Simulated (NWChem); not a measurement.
**GW calculation of PO (part 1 of 4)**

System: PO (Phosphorus monoxide), multiplicity 2.
Method: G0W0 (PW6B95)/6-31G*, UKS (NWChem 7.3.0).

The geometry comes from this level: GFN2-xTB.

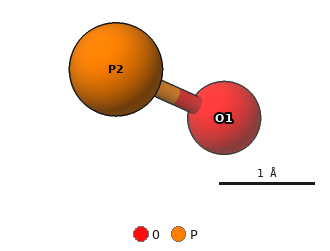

The input geometry (ball-and-stick view, seen at an oblique angle; atoms are numbered from 1 in the order of the input).

**Input**
```
echo
start calc
title "OP PW6B95"
memory stack 880 mb heap 220 mb global 1100 mb

geometry units angstrom noautosym nocenter noautoz
   O     0.000000    0.000000    0.000000
   P     0.000000    0.000000    1.455090
end

basis cartesian
   O library 6-31G*
   P library 6-31G*
end

basis "ri basis" spherical bse
   O library cc-pVTZ-RIFIT
   P library cc-pVTZ-RIFIT
end

dft
   xc pw6b95
   mult 2
   grid fine
   convergence energy 1e-07
   direct
   maxiter 150
   mulliken
end

gw
   method analytic
   states alpha occ 3 vir 1
   states beta occ 3 vir 1
end

set lindep:tol 0.0001
task dft gw
```

Machine: 1 thread of Intel Xeon (Granite Rapids), 64 GiB of memory available, shared host.

Launch command:
```bash
nwchem calc.nw > calc.out
```

**Output**
```
============================== echo of input deck ==============================
echo
start calc
title "OP PW6B95"
memory stack 880 mb heap 220 mb global 1100 mb

geometry units angstrom noautosym nocenter noautoz
   O     0.000000    0.000000    0.000000
   P     0.000000    0.000000    1.455090
end

basis cartesian
   O library 6-31G*
   P library 6-31G*
end

basis "ri basis" spherical bse
   O library cc-pVTZ-RIFIT
   P library cc-pVTZ-RIFIT
end

dft
   xc pw6b95
   mult 2
   grid fine
   convergence energy 1e-07
   direct
   maxiter 150
   mulliken
end

gw
   method analytic
   states alpha occ 3 vir 1
   states beta occ 3 vir 1
end

set lindep:tol 0.0001
task dft gw
================================================================================

             Northwest Computational Chemistry Package (NWChem) 7.3.0
             --------------------------------------------------------

           Job information
           ---------------

    nwchem branch   = 7.3.0
    use scalapack   = T
    input           = calc.nw
    prefix          = calc.
    data base       = ./calc.db
    status          = startup
    nproc           =        1

           Memory information
           ------------------

    heap     =     28835840 doubles =      220.0 Mbytes
    stack    =    115343357 doubles =      880.0 Mbytes
    global   =    144179200 doubles =     1100.0 Mbytes (distinct from heap & stack)
    total    =    288358397 doubles =     2200.0 Mbytes
    verify   = yes
    hardfail = no

           Directory information
           ---------------------

  0 permanent = .
  0 scratch   = .

                                NWChem Input Module
                                -------------------

                                     OP PW6B95
                                     ---------

 Scaling coordinates for geometry "geometry" by  1.889725989
 (inverse scale =  0.529177249)

                             Geometry "geometry" -> ""
                             -------------------------

 Output coordinates in angstroms (scale by  1.889725989 to convert to a.u.)

  No.       Tag          Charge          X              Y              Z
 ---- ---------------- ---------- -------------- -------------- --------------
    1 O                    8.0000     0.00000000     0.00000000     0.00000000
    2 P                   15.0000     0.00000000     0.00000000     1.45509000

      Atomic Mass
      -----------

      O                 15.994910
      P                 30.973760

 Effective nuclear repulsion energy (a.u.)      43.6407850236

            Nuclear Dipole moment (a.u.)
            ----------------------------
        X                 Y               Z
 ---------------- ---------------- ----------------
     0.0000000000     0.0000000000    41.2458208308

            XYZ format geometry
            -------------------
     2
 geometry
 O                     0.00000000     0.00000000     0.00000000
 P                     0.00000000     0.00000000     1.45509000

 ==============================================================================
                                internuclear distances
 ------------------------------------------------------------------------------
       center one      |      center two      | atomic units |  angstroms
 ------------------------------------------------------------------------------
    2 P                |   1 O                |     2.74972  |     1.45509
 ------------------------------------------------------------------------------
                         number of included internuclear distances:          1
 ==============================================================================

                      Basis "ao basis" -> "" (cartesian)
                      -----
  [basis functions not shown]

 Summary of "ao basis" -> "" (cartesian)
 ------------------------------------------------------------------------------
       Tag                 Description            Shells   Functions and Types
 ---------------- ------------------------------  ------  ---------------------
 O                           6-31G*                  6       15   3s2p1d
 P                           6-31G*                  8       19   4s3p1d

                      Basis "ri basis" -> "" (spherical)
                      -----
  [basis functions not shown]

 Summary of "ri basis" -> "" (spherical)
 ------------------------------------------------------------------------------
       Tag                 Description            Shells   Functions and Types
 ---------------- ------------------------------  ------  ---------------------
 O                       cc-pVTZ-RIFIT              23       81   8s6p5d3f1g
 P                       cc-pVTZ-RIFIT              32      122   10s8p7d5f2g

                                 NWChem GW Module
                                 ----------------

                                     OP PW6B95

                                 NWChem DFT Module
                                 -----------------

                                     OP PW6B95

 Summary of "ao basis" -> "ao basis" (cartesian)
 ------------------------------------------------------------------------------
       Tag                 Description            Shells   Functions and Types
 ---------------- ------------------------------  ------  ---------------------
 O                           6-31G*                  6       15   3s2p1d
 P                           6-31G*                  8       19   4s3p1d

  Caching 1-el integrals

            General Information
            -------------------
          SCF calculation type: DFT
          Wavefunction type:  spin polarized.
          No. of atoms     :     2
          No. of electrons :    23
           Alpha electrons :    12
            Beta electrons :    11
          Charge           :     0
          Spin multiplicity:     2
          Use of symmetry is: off; symmetry adaption is: off
          Maximum number of iterations: 150
          This is a Direct SCF calculation.
          AO basis - number of functions:    34
                     number of shells:    14
          Convergence on energy requested:  1.00D-07
          Convergence on density requested:  1.00D-05
          Convergence on gradient requested:  5.00D-04

              XC Information
              --------------
                       PW6B95 Method XC Functional
                     Hartree-Fock (Exact) Exchange  0.280
                    PW6B95 GGA Exchange Functional  0.720
                      PW6B95 Correlation Potential  1.000

             Grid Information
             ----------------
          Grid used for XC integration:  fine
          Radial quadrature: Mura-Knowles
          Angular quadrature: Lebedev.
          Tag              B.-S. Rad. Rad. Pts. Rad. Cut. Ang. Pts.
          ---              ---------- --------- --------- ---------
          O                   0.60       70           7.0       590
          P                   1.00      123           6.0       770
          Grid pruning is: on
          Number of quadrature shells:   193
          Spatial weights used:  Erf1

          Convergence Information
          -----------------------
          Convergence aids based upon iterative change in
          total energy or number of iterations.
          Levelshifting, if invoked, occurs when the
          HOMO/LUMO gap drops below (HL_TOL):  1.00D-02
          DIIS, if invoked, will attempt to extrapolate
          using up to (NFOCK): 10 stored Fock matrices.

                    Damping( 0%)  Levelshifting(0.5)       DIIS
                  --------------- ------------------- ---------------
          dE  on:    start            ASAP                start
          dE off:    2 iters        150 iters           150 iters

      Screening Tolerance Information
      -------------------------------
          Density screening/tol_rho:  1.00D-10
          AO Gaussian exp screening on grid/accAOfunc:  16
          CD Gaussian exp screening on grid/accCDfunc:  20
          XC Gaussian exp screening on grid/accXCfunc:  20
          Schwarz screening/accCoul:  1.00D-08

 Setting tolerance for linear dependence to 1.00D-04

      Superposition of Atomic Density Guess
      -------------------------------------

 Sum of atomic energies:        -415.38447910

      Non-variational initial energy
      ------------------------------

 Total energy =    -415.585354
 1-e energy   =    -661.078082
 2-e energy   =     201.851943
 HOMO         =      -0.093679
 LUMO         =      -0.093679

   Time after variat. SCF:      0.1

     ---------------------------------------------
      Total Density - Mulliken Population Analysis
     ---------------------------------------------

    Atom       Charge   Shell Charges
 -----------   ------   -------------------------------------------------------
    1 O    8     8.88   2.00  0.98  3.10  0.85  1.90  0.05
    2 P   15    14.12   2.00  2.00  5.97  1.23  1.44  0.67  0.68  0.12

     --------------------------------------------
      Spin Density - Mulliken Population Analysis
     --------------------------------------------

    Atom       Charge   Shell Charges
 -----------   ------   -------------------------------------------------------
    1 O    8     0.13   0.00  0.00  0.11  0.00  0.02  0.00
    2 P   15     0.87   0.00  0.00  0.00  0.00  0.43  0.00  0.43  0.01
   Time prior to 1st pass:      0.1

 Grid_pts file          = ./calc.gridpts.0
 Record size in doubles =  12289        No. of grid_pts per rec  =   3070
 Max. records in memory =     55        Max. recs in file   = *********

           Memory utilization after 1st SCF pass:
           Heap Space remaining (MW):        0.00                  12
          Stack Space remaining (MW):      115.34           115342956

   convergence    iter        energy       DeltaE   RMS-Dens  Diis-err    time
 ---------------- ----- ----------------- --------- --------- ---------  ------
 d= 0,ls=0.0,diis     1   -416.7935923486 -4.60D+02  2.48D-02  1.58D-01     0.3
                                                     2.56D-02  1.63D-01
 d= 0,ls=0.0,diis     2   -416.3213701086  4.72D-01  1.60D-02  1.23D+00     0.5
                                                     1.74D-02  1.20D+00
 d= 0,ls=0.0,diis     3   -416.8806763073 -5.59D-01  1.78D-03  2.20D-03     0.7
                                                     1.96D-03  2.29D-03
 d= 0,ls=0.0,diis     4   -416.8816907982 -1.01D-03  5.28D-04  2.84D-04     0.9
                                                     3.33D-04  1.94D-04
 d= 0,ls=0.0,diis     5   -416.8818048440 -1.14D-04  7.57D-05  7.10D-06     1.1
                                                     7.99D-05  3.15D-06
  Resetting Diis
 d= 0,ls=0.0,diis     6   -416.8818079859 -3.14D-06  1.84D-05  2.65D-07     1.3
                                                     7.30D-06  2.44D-08
 d= 0,ls=0.0,diis     7   -416.8818081188 -1.33D-07  5.02D-06  7.40D-09     1.5
                                                     3.14D-06  4.93D-09
 d= 0,ls=0.0,diis     8   -416.8818081348 -1.61D-08  2.54D-06  1.36D-09     1.7
                                                     3.89D-06  2.85D-09

         Total DFT energy =     -416.881808134845
      One electron energy =     -662.000903777913
           Coulomb energy =      233.662370051572
    Exchange-Corr. energy =      -32.184059432087
 Nuclear repulsion energy =       43.640785023582

 Numeric. integr. density =       22.999999978488

     Total iterative time =      1.6s

                    DFT Final Alpha Molecular Orbital Analysis
                    ------------------------------------------

 Vector    1  Occ=1.000000D+00  E=-7.749626D+01
              MO Center=  4.9D-13, -5.2D-13,  1.5D+00, r^2= 4.1D-03
   Bfn.  Coefficient  Atom+Function         Bfn.  Coefficient  Atom+Function
  ----- ------------  ---------------      ----- ------------  ---------------
    16      0.996414  2 P  s

 Vector    2  Occ=1.000000D+00  E=-1.935365D+01
              MO Center=  3.3D-12, -2.5D-12,  7.9D-05, r^2= 1.5D-02
   Bfn.  Coefficient  Atom+Function         Bfn.  Coefficient  Atom+Function
  ----- ------------  ---------------      ----- ------------  ---------------
     1      0.993465  1 O  s

 Vector    3  Occ=1.000000D+00  E=-6.710689D+00
              MO Center=  8.5D-10, -6.2D-10,  1.5D+00, r^2= 9.0D-02
   Bfn.  Coefficient  Atom+Function         Bfn.  Coefficient  Atom+Function
  ----- ------------  ---------------      ----- ------------  ---------------
    17      1.025189  2 P  s                 16     -0.274302  2 P  s
    21      0.063795  2 P  s

 Vector    4  Occ=1.000000D+00  E=-4.848865D+00
              MO Center= -7.2D-10,  5.2D-10,  1.5D+00, r^2= 8.2D-02
   Bfn.  Coefficient  Atom+Function         Bfn.  Coefficient  Atom+Function
  ----- ------------  ---------------      ----- ------------  ---------------
    18      0.801277  2 P  px                19     -0.586071  2 P  py

 Vector    5  Occ=1.000000D+00  E=-4.845944D+00
              MO Center=  3.6D-11, -1.6D-11,  1.5D+00, r^2= 8.2D-02
   Bfn.  Coefficient  Atom+Function         Bfn.  Coefficient  Atom+Function
  ----- ------------  ---------------      ----- ------------  ---------------
    19      0.801626  2 P  py                18      0.586326  2 P  px

 Vector    6  Occ=1.000000D+00  E=-4.843870D+00
              MO Center= -2.4D-11,  8.1D-12,  1.5D+00, r^2= 8.2D-02
   Bfn.  Coefficient  Atom+Function         Bfn.  Coefficient  Atom+Function
  ----- ------------  ---------------      ----- ------------  ---------------
    20      0.992258  2 P  pz                24      0.027994  2 P  pz

 Vector    7  Occ=1.000000D+00  E=-1.063515D+00
              MO Center=  4.2D-09, -3.2D-09,  2.8D-01, r^2= 5.1D-01
   Bfn.  Coefficient  Atom+Function         Bfn.  Coefficient  Atom+Function
  ----- ------------  ---------------      ----- ------------  ---------------
     2      0.472490  1 O  s                  6      0.391188  1 O  s
    21      0.241482  2 P  s                  1     -0.206521  1 O  s
    24     -0.166744  2 P  pz                 5      0.140437  1 O  pz
    17     -0.134068  2 P  s                 20      0.090253  2 P  pz
    34      0.058813  2 P  dzz                9      0.031761  1 O  pz

 Vector    8  Occ=1.000000D+00  E=-5.726259D-01
              MO Center=  1.1D-08, -8.2D-09,  9.7D-01, r^2= 1.7D+00
   Bfn.  Coefficient  Atom+Function         Bfn.  Coefficient  Atom+Function
  ----- ------------  ---------------      ----- ------------  ---------------
    21      0.655822  2 P  s                  6     -0.367107  1 O  s
    17     -0.293661  2 P  s                  5      0.280786  1 O  pz
    25      0.259231  2 P  s                  2     -0.218881  1 O  s
     9      0.126694  1 O  pz                 1      0.097710  1 O  s
    16      0.064965  2 P  s                 24      0.047026  2 P  pz

 Vector    9  Occ=1.000000D+00  E=-4.294630D-01
              MO Center=  1.2D-09, -1.1D-09,  3.5D-01, r^2= 1.0D+00
   Bfn.  Coefficient  Atom+Function         Bfn.  Coefficient  Atom+Function
  ----- ------------  ---------------      ----- ------------  ---------------
     4      0.452764  1 O  py                 3      0.331168  1 O  px
     8      0.286725  1 O  py                23      0.273419  2 P  py
     7      0.209721  1 O  px                22      0.199988  2 P  px
    19     -0.107715  2 P  py                27      0.096375  2 P  py
    33     -0.091299  2 P  dyz               18     -0.078786  2 P  px
```

Time and hardware: the NWChem run behind this (2 atoms in its input) took 2.6 s of wall time on one thread of Intel Xeon 6975P-C (Granite Rapids). The machine was shared with other jobs, which can slow a run.
